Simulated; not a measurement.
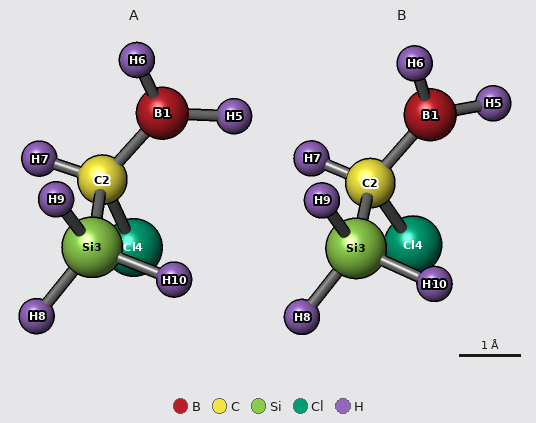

Two geometries of CH6BClSi (coarse preliminary run), drawn at one scale. One is the start of a relaxation, the other its converged end. Style: ball-and-stick. Shown from a free direction.

Method: RKS PBE-D4/def2-SVP. Set-up: force threshold 0.03 eV/Å; at most 200 steps.

Which of the two is the end point?

Structure A is the relaxed one. The start comes from a force field. Over 8 accepted moves (9 points after the start) the energy falls by 0.253 eV. Largest force component: 1.4 eV/Å at the start, 0.0084 eV/Å at the end. The line search rejected the trial step at point 6 of the run, counted from 0. The largest move after the best rigid fit is that of H5, 0.42 Å. By element the largest moves are H 0.42 Å, Cl 0.22 Å, C 0.09 Å, Si 0.08 Å, B 0.03 Å. Among the contacts that change: C2–Si3 1.837 → 1.941 Å, Si3–H8 1.464 → 1.500 Å, C2–Cl4 1.788 → 1.815 Å, C2–H7 1.084 → 1.110 Å. Bond angles that change, for instance: B1–C2–Cl4 109.9° → 117.8°, C2–Si3–H8 111.9° → 106.6°, H5–B1–H6 115.0° → 120.3°.

A run of the calculation behind this (10 atoms in its input) took 31 s of wall time on 2 threads of Intel Xeon Platinum 8259CL. Launch command: `dft run in.yaml --threads 2 --pin off --events-out ev --progress --plain --max-ram 4352MiB`. The host was shared, and the program was a development build.
